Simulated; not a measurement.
System: BaMg₃F₈.

Computed with an electronic-structure code: relaxed lattice of one prototype by several density functionals, zero stress, symmetry kept, spin-unpolarised plane waves.

```json
{"setting": "prototype", "value": "fluorite host"}
{"setting": "atoms in cell", "value": "12"}
{"setting": "periodic directions", "value": "3"}
```

Predict the volume per atom by functional. The cases: PBEsol; r2SCAN; PBE.

PBEsol gives 12.223 Å³, r2SCAN 12.237 Å³ and PBE 12.770 Å³. The lattice constant a, in Å, is 6.748 for PBEsol, 6.785 for r2SCAN and 6.873 for PBE. The lattice constant c, in Å, is 3.429 for PBEsol, 3.399 for r2SCAN and 3.446 for PBE.

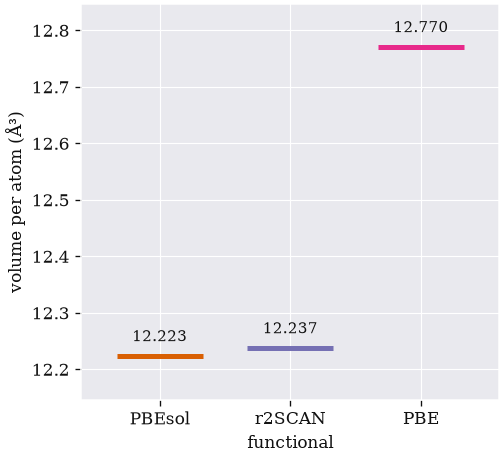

Run times: 3 timed runs behind this (inputs of 12 atoms) needed 12 to 29 s of wall time each, on one NVIDIA H100 GPU, with 2 threads of AMD EPYC 7R13 (Zen 3). The machines were shared, and the program was a development build.
